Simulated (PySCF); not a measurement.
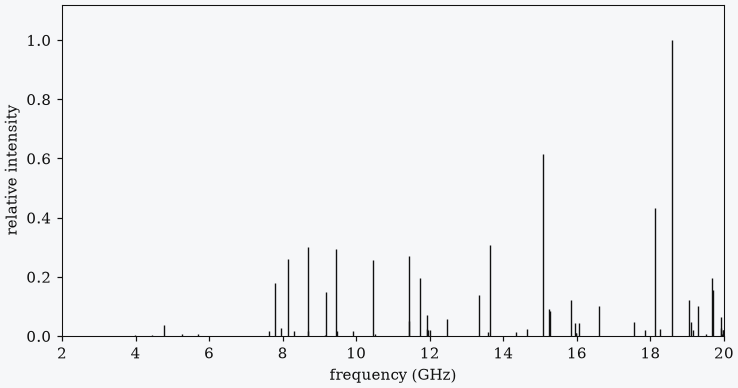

C₄H₈O₂, SMILES CCC(=O)OC. Simulated rotational absorption lines between 2 and 20 GHz at 2 K: rigid rotor with the equilibrium constants and dipole of one optimised conformer (PBE0-D3(BJ)/def2-SVP, PySCF 2.14.0), commonest isotopes; no centrifugal distortion, hyperfine structure, internal rotation or nuclear-spin weights; lines within 1 MHz of each other are summed.

Question: What are the rotational constants, and what kind of rotor is it?

Answer: Rotational constants A, B, C = 9.615, 2.161, 1.825 GHz; Ray's κ = −0.91, a near-prolate asymmetric top.

Question: Which dipole components drive the lines?

Answer:
|μa|, |μb|, |μc| = 0.53, 1.59, 0.01 D; b-type lines carry 83 % of the intensity in this range.

Note: coarse grid, loose stop and no frequency check, small forces are noise and the end may be a saddle.

Run time: the PBE0-D3(BJ)/def2-SVP geometry optimisation behind this (14 atoms in its input) took 30 s (wall time) on one thread of Arm Neoverse V2, with a peak memory of 0.5 GiB. The host was shared with other jobs, which can slow a run.
